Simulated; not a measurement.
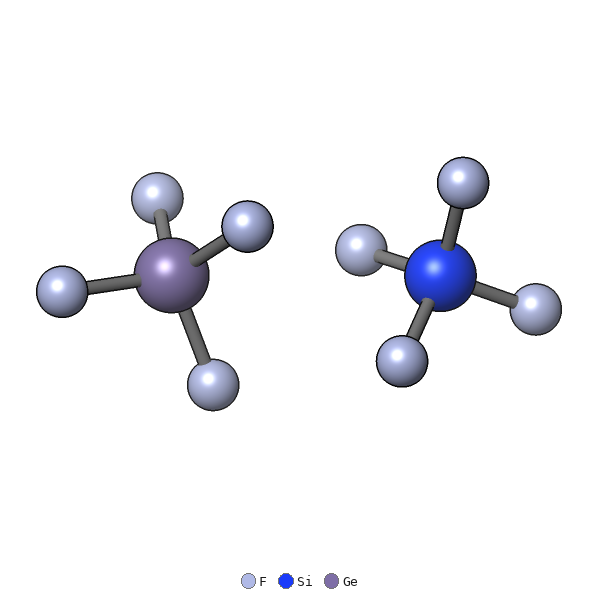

Computed geometry: PBE-D4/def2-SVP optimisation. No frequency run is at hand to confirm it as a minimum. Method: RKS PBE-D4/def2-SVP.

### Estimate the dispersion correction.

−27.1 kJ/mol.

### What is the dipole moment?

0.35 D.

Time and hardware: the run behind this (10 atoms in its input) took 12 s on 4 threads (processor not recorded). The program was a development build.
